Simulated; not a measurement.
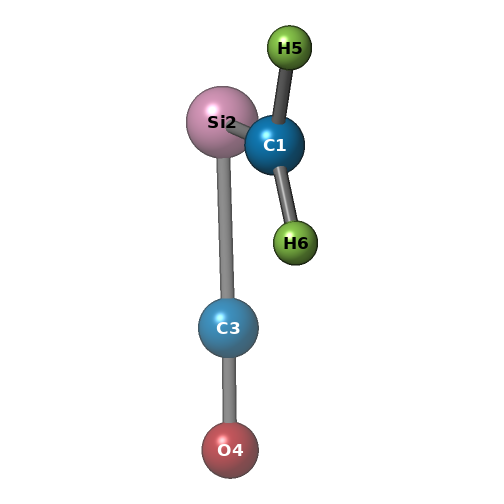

Si2 lies behind C1. The molecule seen a little off the C1–Si2 bond, C1 in front. Atoms fade into the background with distance from the viewer. The computed structure is the end point of a PBE0-D4/def2-TZVP optimisation. No frequency run is at hand to confirm it as a minimum.

> What is the torsion angle H5–C1–Si2–C3? The sign is positive where the front bond must turn clockwise to cover the back bond.

180°, antiperiplanar (anti).

Cost: the PBE0-D4/def2-TZVP run behind this (6 atoms in its input) took 21 s (wall time) on 2 threads of Intel Xeon 6975P-C. The host was shared, so the time is rough. The program was a development build.
